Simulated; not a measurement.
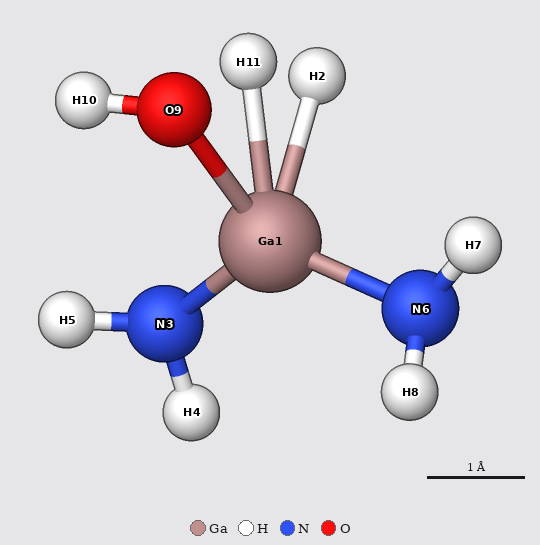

Fig. 1: The structure as given in the input (ball-and-stick view, seen at a tilt; atoms are numbered from 1 in the order of the input). Sticks mark near contacts. Bond lengths as drawn: Ga–H 1.87 to 1.88 Å, Ga–N 1.84 Å, Ga–O 2.00 Å, H–N 1.02 to 1.03 Å and H–O 0.98 Å.

**GaN₂H₇O: molecular dynamics (part 1 of 3)**

The run: molecular dynamics of GaN₂H₇O. Method and program: RKS PBE-D4/def2-SVP.

It belongs to a series of runs on one base structure; here: dynamics from the highest image of the converged band. Figures and captions count atoms from 1; the log counts them from 0 in places.

**The input**
```yaml
crystal:
  periodic: [false, false, false]
  atoms:
    - { symbol: Ga, position_ang: [-0.000297, 0.300514, -0.128694] }
    - { symbol: H, position_ang: [-0.248419, -0.246296, 1.645933] }
    - { symbol: "N", position_ang: [1.70564, -0.017858, -0.733697] }
    - { symbol: H, position_ang: [1.825997, -0.564015, -1.589719] }
    - { symbol: H, position_ang: [2.41564, 0.715696, -0.681816] }
    - { symbol: "N", position_ang: [-1.542271, -0.245186, -0.981456] }
    - { symbol: H, position_ang: [-2.403672, -0.087306, -0.448496] }
    - { symbol: H, position_ang: [-1.675537, 0.134905, -1.924734] }
    - { symbol: O, position_ang: [-0.077127, 1.909712, 1.058939] }
    - { symbol: H, position_ang: [0.795005, 2.320155, 1.226096] }
    - { symbol: H, position_ang: [-0.161658, 0.770279, 1.688942] }
basis:
  gaussian: { orbitals: def2-SVP }
hamiltonian:
  xc: pbe
  dispersion: d4
md:
  timestep: 0.5
  n_steps: 200
  ensemble: nve
  temperature: 100.0
  initial_velocities: maxwell_boltzmann
  seed: 4690
```

Launched with:
```bash
dft run input.yaml --threads 2 --pin off --max-ram 3072MiB --backend cpu --events-out ev --progress --plain --runs-dir out
```

**What the program printed**
```
Engine: dft, aarch64-unknown-linux-gnu
Functional definition: PBE
  parameter kappa = 0.804
  parameter beta = 0.06672455060314922
  exchange = pbe_x(kappa = kappa, mu = beta*pi^2/3)
  correlation = pbe_c(beta = beta)
1248 factors; their error is unknown
mean field evaluation 1: about -57473.8726 eV, gradient 1.1e2 eV
mean field evaluation 2: about -57393.5397 eV, gradient 2.0e2 eV
mean field evaluation 4: about -57494.3258 eV, gradient 1.3e1 eV
mean field evaluation 8: about -57494.6684 eV, gradient 3.1e-1 eV
mean field evaluation 16: about -57494.6135 eV, gradient 3.3e-4 eV
mean field -57494.61351282 eV, -2112.8880753475 hartree, gradient 2.9e-5 eV, S^2 0.000000; 0 other end points of the search recorded, 0 dependent functions left out
the calculation of the forces begins
reference -57494.61355521 eV, -2112.8880769052 hartree; 30, 30 occupied and 79, 79 virtual orbitals, 1248 factors
md step     0: t =     0.00 fs  T =   100.0 K  F+E_penalty+E_count = -57494.80903225 eV  E_kin = 0.116334 eV  conserved = -57494.69269825 eV  (28 SCF iters)
these checks for a lower state are left out or cut short: starts, cluster_reference, orbital_swaps, neighbouring_geometries, increment
1248 factors; their error is unknown
mean field -57494.61035953 eV, -2112.8879594662 hartree, gradient 1.1e-5 eV, S^2 0.000000; 0 other end points of the search recorded, 0 dependent functions left out
the calculation of the forces begins
reference -57494.61040191 eV, -2112.8879610235 hartree; 30, 30 occupied and 79, 79 virtual orbitals, 1248 factors
md step     1: t =     0.50 fs  T =    97.2 K  F+E_penalty+E_count = -57494.80569829 eV  E_kin = 0.113089 eV  conserved = -57494.69260952 eV  (31 SCF iters)
[... from here on the SCF iterations and repeated set-up lines of each step are left out, up to the last step ...]
md step     2: t =     1.00 fs  T =    89.9 K  F+E_penalty+E_count = -57494.79695125 eV  E_kin = 0.104554 eV  conserved = -57494.69239768 eV  (31 SCF iters)
md step     3: t =     1.50 fs  T =    80.7 K  F+E_penalty+E_count = -57494.78607239 eV  E_kin = 0.093919 eV  conserved = -57494.69215361 eV  (31 SCF iters)
md step     4: t =     2.00 fs  T =    73.0 K  F+E_penalty+E_count = -57494.77686138 eV  E_kin = 0.084884 eV  conserved = -57494.69197715 eV  (31 SCF iters)
md step     5: t =     2.50 fs  T =    68.9 K  F+E_penalty+E_count = -57494.77206890 eV  E_kin = 0.080132 eV  conserved = -57494.69193724 eV  (31 SCF iters)
md step     6: t =     3.00 fs  T =    69.0 K  F+E_penalty+E_count = -57494.77232826 eV  E_kin = 0.080287 eV  conserved = -57494.69204154 eV  (31 SCF iters)
md step     7: t =     3.50 fs  T =    72.0 K  F+E_penalty+E_count = -57494.77603006 eV  E_kin = 0.083793 eV  conserved = -57494.69223680 eV  (31 SCF iters)
md step     8: t =     4.00 fs  T =    75.4 K  F+E_penalty+E_count = -57494.78014471 eV  E_kin = 0.087710 eV  conserved = -57494.69243502 eV  (31 SCF iters)
md step     9: t =     4.50 fs  T =    76.5 K  F+E_penalty+E_count = -57494.78159825 eV  E_kin = 0.089050 eV  conserved = -57494.69254852 eV  (31 SCF iters)
md step    10: t =     5.00 fs  T =    74.0 K  F+E_penalty+E_count = -57494.77864076 eV  E_kin = 0.086117 eV  conserved = -57494.69252422 eV  (31 SCF iters)
md step    11: t =     5.50 fs  T =    68.2 K  F+E_penalty+E_count = -57494.77168755 eV  E_kin = 0.079326 eV  conserved = -57494.69236175 eV  (31 SCF iters)
md step    12: t =     6.00 fs  T =    61.2 K  F+E_penalty+E_count = -57494.76330305 eV  E_kin = 0.071181 eV  conserved = -57494.69212190 eV  (31 SCF iters)
md step    13: t =     6.50 fs  T =    56.1 K  F+E_penalty+E_count = -57494.75723013 eV  E_kin = 0.065321 eV  conserved = -57494.69190943 eV  (31 SCF iters)
md step    14: t =     7.00 fs  T =    55.8 K  F+E_penalty+E_count = -57494.75676029 eV  E_kin = 0.064934 eV  conserved = -57494.69182647 eV  (31 SCF iters)
md step    15: t =     7.50 fs  T =    61.2 K  F+E_penalty+E_count = -57494.76316793 eV  E_kin = 0.071252 eV  conserved = -57494.69191592 eV  (31 SCF iters)
md step    16: t =     8.00 fs  T =    71.3 K  F+E_penalty+E_count = -57494.77506214 eV  E_kin = 0.082929 eV  conserved = -57494.69213336 eV  (31 SCF iters)
md step    17: t =     8.50 fs  T =    83.1 K  F+E_penalty+E_count = -57494.78907184 eV  E_kin = 0.096701 eV  conserved = -57494.69237057 eV  (31 SCF iters)
md step    18: t =     9.00 fs  T =    93.7 K  F+E_penalty+E_count = -57494.80150575 eV  E_kin = 0.108991 eV  conserved = -57494.69251448 eV  (29 SCF iters)
md step    19: t =     9.50 fs  T =   101.1 K  F+E_penalty+E_count = -57494.81010246 eV  E_kin = 0.117601 eV  conserved = -57494.69250160 eV  (31 SCF iters)
md step    20: t =    10.00 fs  T =   105.5 K  F+E_penalty+E_count = -57494.81504107 eV  E_kin = 0.122702 eV  conserved = -57494.69233931 eV  (31 SCF iters)
md step    21: t =    10.50 fs  T =   108.9 K  F+E_penalty+E_count = -57494.81884258 eV  E_kin = 0.126744 eV  conserved = -57494.69209843 eV  (31 SCF iters)
md step    22: t =    11.00 fs  T =   114.7 K  F+E_penalty+E_count = -57494.82527469 eV  E_kin = 0.133390 eV  conserved = -57494.69188440 eV  (31 SCF iters)
md step    23: t =    11.50 fs  T =   125.4 K  F+E_penalty+E_count = -57494.83772472 eV  E_kin = 0.145930 eV  conserved = -57494.69179493 eV  (31 SCF iters)
md step    24: t =    12.00 fs  T =   142.5 K  F+E_penalty+E_count = -57494.85768701 eV  E_kin = 0.165803 eV  conserved = -57494.69188427 eV  (31 SCF iters)
md step    25: t =    12.50 fs  T =   164.9 K  F+E_penalty+E_count = -57494.88393845 eV  E_kin = 0.191793 eV  conserved = -57494.69214538 eV  (30 SCF iters)
md step    26: t =    13.00 fs  T =   189.2 K  F+E_penalty+E_count = -57494.91267704 eV  E_kin = 0.220158 eV  conserved = -57494.69251889 eV  (30 SCF iters)
md step    27: t =    13.50 fs  T =   211.1 K  F+E_penalty+E_count = -57494.93850419 eV  E_kin = 0.245591 eV  conserved = -57494.69291305 eV  (30 SCF iters)
md step    28: t =    14.00 fs  T =   225.8 K  F+E_penalty+E_count = -57494.95592311 eV  E_kin = 0.262703 eV  conserved = -57494.69322055 eV  (30 SCF iters)
md step    29: t =    14.50 fs  T =   230.1 K  F+E_penalty+E_count = -57494.96105709 eV  E_kin = 0.267729 eV  conserved = -57494.69332780 eV  (30 SCF iters)
md step    30: t =    15.00 fs  T =   223.7 K  F+E_penalty+E_count = -57494.95337743 eV  E_kin = 0.260242 eV  conserved = -57494.69313512 eV  (30 SCF iters)
md step    31: t =    15.50 fs  T =   210.1 K  F+E_penalty+E_count = -57494.93704707 eV  E_kin = 0.244426 eV  conserved = -57494.69262116 eV  (30 SCF iters)
md step    32: t =    16.00 fs  T =   196.8 K  F+E_penalty+E_count = -57494.92092235 eV  E_kin = 0.228985 eV  conserved = -57494.69193687 eV  (29 SCF iters)
md step    33: t =    16.50 fs  T =   193.0 K  F+E_penalty+E_count = -57494.91595252 eV  E_kin = 0.224523 eV  conserved = -57494.69142931 eV  (29 SCF iters)
md step    34: t =    17.00 fs  T =   205.0 K  F+E_penalty+E_count = -57494.92990261 eV  E_kin = 0.238444 eV  conserved = -57494.69145839 eV  (28 SCF iters)
md step    35: t =    17.50 fs  T =   232.2 K  F+E_penalty+E_count = -57494.96218987 eV  E_kin = 0.270104 eV  conserved = -57494.69208629 eV  (29 SCF iters)
md step    36: t =    18.00 fs  T =   266.6 K  F+E_penalty+E_count = -57495.00316335 eV  E_kin = 0.310190 eV  conserved = -57494.69297350 eV  (30 SCF iters)
md step    37: t =    18.50 fs  T =   297.0 K  F+E_penalty+E_count = -57495.03916792 eV  E_kin = 0.345530 eV  conserved = -57494.69363842 eV  (30 SCF iters, 3 dispersion substeps)
md step    38: t =    19.00 fs  T =   314.6 K  F+E_penalty+E_count = -57495.05973129 eV  E_kin = 0.365934 eV  conserved = -57494.69379736 eV  (29 SCF iters, 3 dispersion substeps)
md step    39: t =    19.50 fs  T =   316.8 K  F+E_penalty+E_count = -57495.06198366 eV  E_kin = 0.368511 eV  conserved = -57494.69347281 eV  (30 SCF iters, 3 dispersion substeps)
md step    40: t =    20.00 fs  T =   307.4 K  F+E_penalty+E_count = -57495.05054647 eV  E_kin = 0.357665 eV  conserved = -57494.69288174 eV  (30 SCF iters, 3 dispersion substeps)
md step    41: t =    20.50 fs  T =   294.0 K  F+E_penalty+E_count = -57495.03435550 eV  E_kin = 0.342080 eV  conserved = -57494.69227587 eV  (29 SCF iters, 3 dispersion substeps)
md step    42: t =    21.00 fs  T =   284.5 K  F+E_penalty+E_count = -57495.02276538 eV  E_kin = 0.330920 eV  conserved = -57494.69184525 eV  (30 SCF iters, 3 dispersion substeps)
md step    43: t =    21.50 fs  T =   284.4 K  F+E_penalty+E_count = -57495.02253643 eV  E_kin = 0.330859 eV  conserved = -57494.69167727 eV  (29 SCF iters, 3 dispersion substeps)
md step    44: t =    22.00 fs  T =   296.2 K  F+E_penalty+E_count = -57495.03635078 eV  E_kin = 0.344578 eV  conserved = -57494.69177269 eV  (29 SCF iters, 3 dispersion substeps)
md step    45: t =    22.50 fs  T =   318.6 K  F+E_penalty+E_count = -57495.06272393 eV  E_kin = 0.370645 eV  conserved = -57494.69207878 eV  (29 SCF iters, 3 dispersion substeps)
md step    46: t =    23.00 fs  T =   347.5 K  F+E_penalty+E_count = -57495.09681137 eV  E_kin = 0.404285 eV  conserved = -57494.69252588 eV  (29 SCF iters, 3 dispersion substeps)
md step    47: t =    23.50 fs  T =   377.0 K  F+E_penalty+E_count = -57495.13157435 eV  E_kin = 0.438534 eV  conserved = -57494.69304042 eV  (29 SCF iters, 3 dispersion substeps)
md step    48: t =    24.00 fs  T =   400.2 K  F+E_penalty+E_count = -57495.15908416 eV  E_kin = 0.465557 eV  conserved = -57494.69352740 eV  (29 SCF iters, 3 dispersion substeps)
md step    49: t =    24.50 fs  T =   411.2 K  F+E_penalty+E_count = -57495.17219446 eV  E_kin = 0.478363 eV  conserved = -57494.69383159 eV  (29 SCF iters, 3 dispersion substeps)
md step    50: t =    25.00 fs  T =   406.9 K  F+E_penalty+E_count = -57495.16706773 eV  E_kin = 0.473336 eV  conserved = -57494.69373180 eV  (30 SCF iters, 3 dispersion substeps)
md step    51: t =    25.50 fs  T =   389.7 K  F+E_penalty+E_count = -57495.14643718 eV  E_kin = 0.453371 eV  conserved = -57494.69306658 eV  (30 SCF iters, 3 dispersion substeps)
md step    52: t =    26.00 fs  T =   369.2 K  F+E_penalty+E_count = -57495.12151469 eV  E_kin = 0.429490 eV  conserved = -57494.69202419 eV  (29 SCF iters, 3 dispersion substeps)
md step    53: t =    26.50 fs  T =   358.7 K  F+E_penalty+E_count = -57495.10856125 eV  E_kin = 0.417297 eV  conserved = -57494.69126435 eV  (29 SCF iters, 3 dispersion substeps)
md step    54: t =    27.00 fs  T =   367.5 K  F+E_penalty+E_count = -57495.11895803 eV  E_kin = 0.427511 eV  conserved = -57494.69144721 eV  (29 SCF iters, 3 dispersion substeps)
md step    55: t =    27.50 fs  T =   393.1 K  F+E_penalty+E_count = -57495.14983273 eV  E_kin = 0.457337 eV  conserved = -57494.69249601 eV  (29 SCF iters, 3 dispersion substeps)
md step    56: t =    28.00 fs  T =   422.6 K  F+E_penalty+E_count = -57495.18528662 eV  E_kin = 0.491669 eV  conserved = -57494.69361765 eV  (29 SCF iters, 3 dispersion substeps)
md step    57: t =    28.50 fs  T =   441.6 K  F+E_penalty+E_count = -57495.20787746 eV  E_kin = 0.513785 eV  conserved = -57494.69409199 eV  (29 SCF iters, 3 dispersion substeps)
md step    58: t =    29.00 fs  T =   443.3 K  F+E_penalty+E_count = -57495.20945869 eV  E_kin = 0.515663 eV  conserved = -57494.69379524 eV  (30 SCF iters, 3 dispersion substeps)
md step    59: t =    29.50 fs  T =   430.3 K  F+E_penalty+E_count = -57495.19360827 eV  E_kin = 0.500557 eV  conserved = -57494.69305115 eV  (30 SCF iters, 3 dispersion substeps)
md step    60: t =    30.00 fs  T =   411.7 K  F+E_penalty+E_count = -57495.17116382 eV  E_kin = 0.478898 eV  conserved = -57494.69226539 eV  (29 SCF iters, 3 dispersion substeps)
md step    61: t =    30.50 fs  T =   397.4 K  F+E_penalty+E_count = -57495.15407739 eV  E_kin = 0.462365 eV  conserved = -57494.69171284 eV  (29 SCF iters, 3 dispersion substeps)
md step    62: t =    31.00 fs  T =   395.0 K  F+E_penalty+E_count = -57495.15098284 eV  E_kin = 0.459479 eV  conserved = -57494.69150393 eV  (29 SCF iters, 3 dispersion substeps)
md step    63: t =    31.50 fs  T =   407.1 K  F+E_penalty+E_count = -57495.16523693 eV  E_kin = 0.473602 eV  conserved = -57494.69163449 eV  (29 SCF iters, 3 dispersion substeps)
md step    64: t =    32.00 fs  T =   432.2 K  F+E_penalty+E_count = -57495.19482843 eV  E_kin = 0.502785 eV  conserved = -57494.69204384 eV  (29 SCF iters, 3 dispersion substeps)
md step    65: t =    32.50 fs  T =   464.8 K  F+E_penalty+E_count = -57495.23331035 eV  E_kin = 0.540664 eV  conserved = -57494.69264620 eV  (29 SCF iters, 3 dispersion substeps)
md step    66: t =    33.00 fs  T =   496.8 K  F+E_penalty+E_count = -57495.27126267 eV  E_kin = 0.577938 eV  conserved = -57494.69332450 eV  (29 SCF iters, 3 dispersion substeps)
md step    67: t =    33.50 fs  T =   519.6 K  F+E_penalty+E_count = -57495.29834721 eV  E_kin = 0.604455 eV  conserved = -57494.69389250 eV  (29 SCF iters, 3 dispersion substeps)
md step    68: t =    34.00 fs  T =   526.4 K  F+E_penalty+E_count = -57495.30641074 eV  E_kin = 0.612335 eV  conserved = -57494.69407617 eV  (29 SCF iters, 3 dispersion substeps)
md step    69: t =    34.50 fs  T =   515.8 K  F+E_penalty+E_count = -57495.29370207 eV  E_kin = 0.600087 eV  conserved = -57494.69361489 eV  (29 SCF iters, 3 dispersion substeps)
md step    70: t =    35.00 fs  T =   495.0 K  F+E_penalty+E_count = -57495.26843624 eV  E_kin = 0.575884 eV  conserved = -57494.69255189 eV  (30 SCF iters, 3 dispersion substeps)
md step    71: t =    35.50 fs  T =   477.9 K  F+E_penalty+E_count = -57495.24746531 eV  E_kin = 0.555980 eV  conserved = -57494.69148533 eV  (30 SCF iters, 3 dispersion substeps)
md step    72: t =    36.00 fs  T =   477.7 K  F+E_penalty+E_count = -57495.24699051 eV  E_kin = 0.555735 eV  conserved = -57494.69125534 eV  (30 SCF iters, 3 dispersion substeps)
md step    73: t =    36.50 fs  T =   497.1 K  F+E_penalty+E_count = -57495.27037702 eV  E_kin = 0.578274 eV  conserved = -57494.69210336 eV  (30 SCF iters, 3 dispersion substeps)
md step    74: t =    37.00 fs  T =   525.6 K  F+E_penalty+E_count = -57495.30481260 eV  E_kin = 0.611460 eV  conserved = -57494.69335281 eV  (30 SCF iters, 3 dispersion substeps)
md step    75: t =    37.50 fs  T =   547.5 K  F+E_penalty+E_count = -57495.33101286 eV  E_kin = 0.636891 eV  conserved = -57494.69412213 eV  (30 SCF iters, 3 dispersion substeps)
md step    76: t =    38.00 fs  T =   552.0 K  F+E_penalty+E_count = -57495.33628873 eV  E_kin = 0.642220 eV  conserved = -57494.69406874 eV  (30 SCF iters, 3 dispersion substeps)
md step    77: t =    38.50 fs  T =   538.8 K  F+E_penalty+E_count = -57495.32025697 eV  E_kin = 0.626846 eV  conserved = -57494.69341082 eV  (30 SCF iters, 3 dispersion substeps)
md step    78: t =    39.00 fs  T =   515.4 K  F+E_penalty+E_count = -57495.29214610 eV  E_kin = 0.599587 eV  conserved = -57494.69255930 eV  (30 SCF iters, 3 dispersion substeps)
md step    79: t =    39.50 fs  T =   492.4 K  F+E_penalty+E_count = -57495.26471321 eV  E_kin = 0.572866 eV  conserved = -57494.69184687 eV  (30 SCF iters, 3 dispersion substeps)
md step    80: t =    40.00 fs  T =   479.2 K  F+E_penalty+E_count = -57495.24896719 eV  E_kin = 0.557514 eV  conserved = -57494.69145289 eV  (30 SCF iters, 3 dispersion substeps)
md step    81: t =    40.50 fs  T =   481.1 K  F+E_penalty+E_count = -57495.25112657 eV  E_kin = 0.559696 eV  conserved = -57494.69143099 eV  (30 SCF iters, 3 dispersion substeps)
md step    82: t =    41.00 fs  T =   498.4 K  F+E_penalty+E_count = -57495.27158699 eV  E_kin = 0.579830 eV  conserved = -57494.69175670 eV  (30 SCF iters, 3 dispersion substeps)
md step    83: t =    41.50 fs  T =   526.8 K  F+E_penalty+E_count = -57495.30523923 eV  E_kin = 0.612881 eV  conserved = -57494.69235865 eV  (29 SCF iters, 3 dispersion substeps)
md step    84: t =    42.00 fs  T =   558.4 K  F+E_penalty+E_count = -57495.34267282 eV  E_kin = 0.649555 eV  conserved = -57494.69311788 eV  (30 SCF iters, 3 dispersion substeps)
md step    85: t =    42.50 fs  T =   583.2 K  F+E_penalty+E_count = -57495.37225522 eV  E_kin = 0.678420 eV  conserved = -57494.69383557 eV  (30 SCF iters, 3 dispersion substeps)
md step    86: t =    43.00 fs  T =   592.5 K  F+E_penalty+E_count = -57495.38347866 eV  E_kin = 0.689270 eV  conserved = -57494.69420860 eV  (30 SCF iters, 3 dispersion substeps)
md step    87: t =    43.50 fs  T =   582.6 K  F+E_penalty+E_count = -57495.37172642 eV  E_kin = 0.677817 eV  conserved = -57494.69390923 eV  (30 SCF iters, 3 dispersion substeps)
md step    88: t =    44.00 fs  T =   558.8 K  F+E_penalty+E_count = -57495.34294695 eV  E_kin = 0.650077 eV  conserved = -57494.69286965 eV  (30 SCF iters, 3 dispersion substeps)
md step    89: t =    44.50 fs  T =   534.9 K  F+E_penalty+E_count = -57495.31394048 eV  E_kin = 0.622325 eV  conserved = -57494.69161560 eV  (30 SCF iters, 3 dispersion substeps)
md step    90: t =    45.00 fs  T =   526.8 K  F+E_penalty+E_count = -57495.30393360 eV  E_kin = 0.612840 eV  conserved = -57494.69109363 eV  (29 SCF iters, 3 dispersion substeps)
md step    91: t =    45.50 fs  T =   540.6 K  F+E_penalty+E_count = -57495.32069624 eV  E_kin = 0.628908 eV  conserved = -57494.69178840 eV  (31 SCF iters, 3 dispersion substeps)
md step    92: t =    46.00 fs  T =   567.8 K  F+E_penalty+E_count = -57495.35370964 eV  E_kin = 0.660567 eV  conserved = -57494.69314290 eV  (30 SCF iters, 3 dispersion substeps)
md step    93: t =    46.50 fs  T =   591.4 K  F+E_penalty+E_count = -57495.38218124 eV  E_kin = 0.688024 eV  conserved = -57494.69415678 eV  (31 SCF iters, 3 dispersion substeps)
md step    94: t =    47.00 fs  T =   597.8 K  F+E_penalty+E_count = -57495.38976202 eV  E_kin = 0.695458 eV  conserved = -57494.69430407 eV  (30 SCF iters, 3 dispersion substeps)
md step    95: t =    47.50 fs  T =   583.8 K  F+E_penalty+E_count = -57495.37292912 eV  E_kin = 0.679209 eV  conserved = -57494.69371967 eV  (31 SCF iters, 3 dispersion substeps)
md step    96: t =    48.00 fs  T =   556.0 K  F+E_penalty+E_count = -57495.33967008 eV  E_kin = 0.646848 eV  conserved = -57494.69282186 eV  (30 SCF iters, 3 dispersion substeps)
md step    97: t =    48.50 fs  T =   525.6 K  F+E_penalty+E_count = -57495.30338900 eV  E_kin = 0.611404 eV  conserved = -57494.69198530 eV  (30 SCF iters, 3 dispersion substeps)
md step    98: t =    49.00 fs  T =   503.3 K  F+E_penalty+E_count = -57495.27700035 eV  E_kin = 0.585562 eV  conserved = -57494.69143853 eV  (30 SCF iters, 3 dispersion substeps)
md step    99: t =    49.50 fs  T =   496.7 K  F+E_penalty+E_count = -57495.26909756 eV  E_kin = 0.577814 eV  conserved = -57494.69128401 eV  (30 SCF iters, 3 dispersion substeps)
md step   100: t =    50.00 fs  T =   507.7 K  F+E_penalty+E_count = -57495.28213170 eV  E_kin = 0.590594 eV  conserved = -57494.69153726 eV  (31 SCF iters, 3 dispersion substeps)
md step   101: t =    50.50 fs  T =   532.9 K  F+E_penalty+E_count = -57495.31209696 eV  E_kin = 0.619952 eV  conserved = -57494.69214455 eV  (29 SCF iters, 3 dispersion substeps)
md step   102: t =    51.00 fs  T =   564.3 K  F+E_penalty+E_count = -57495.34946123 eV  E_kin = 0.656488 eV  conserved = -57494.69297284 eV  (29 SCF iters, 3 dispersion substeps)
md step   103: t =    51.50 fs  T =   591.1 K  F+E_penalty+E_count = -57495.38147765 eV  E_kin = 0.687702 eV  conserved = -57494.69377562 eV  (30 SCF iters, 3 dispersion substeps)
```

Cost: the PBE-D4/def2-SVP dynamics run behind this (11 atoms in its input) took 5.1 min of wall time on 2 threads of Arm Neoverse V2, with a peak memory of 0.15 GiB. The host was shared with other jobs. The program was a development build.
